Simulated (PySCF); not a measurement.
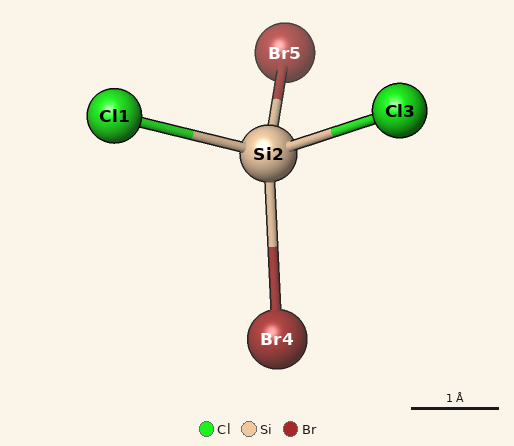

Orthographic view. Atoms fade into the background with distance from the viewer. The computed structure is the end point of a PBE0-D3(BJ)/def2-SVP optimisation. No frequency run is at hand to confirm it as a minimum.

Write a MOL file (V2000) with the atoms in numerical order, bonds sorted by atom number with the orders drawn, and coordinates in the frame of the picture: x right, y up, z towards the viewer, origin at the mean position.

```
SiBr2Cl2
                    3D

  5  4  0  0  0  0  0  0  0  0999 V2000
   -1.7900    0.4500    0.9200 Cl  0  0  0  0  0  0  0  0  0  0  0  0
   -0.0100    0.0100    0.0300 Si  0  0  0  0  0  4  0  0  0  0  0  0
    1.5100    0.5100    1.3000 Cl  0  0  0  0  0  0  0  0  0  0  0  0
    0.1000   -2.1400   -0.4200 Br  0  0  0  0  0  0  0  0  0  0  0  0
    0.1900    1.1800   -1.8200 Br  0  0  0  0  0  0  0  0  0  0  0  0
  1  2  1  0
  2  3  1  0
  2  4  1  0
  2  5  1  0
M  END
```

The PBE0-D3(BJ)/def2-SVP geometry optimisation behind this (5 atoms in its input) took 65 s of wall time on one thread of Arm Neoverse V1, with a peak memory of 0.49 GiB. The host was shared with other jobs, which can slow a run.
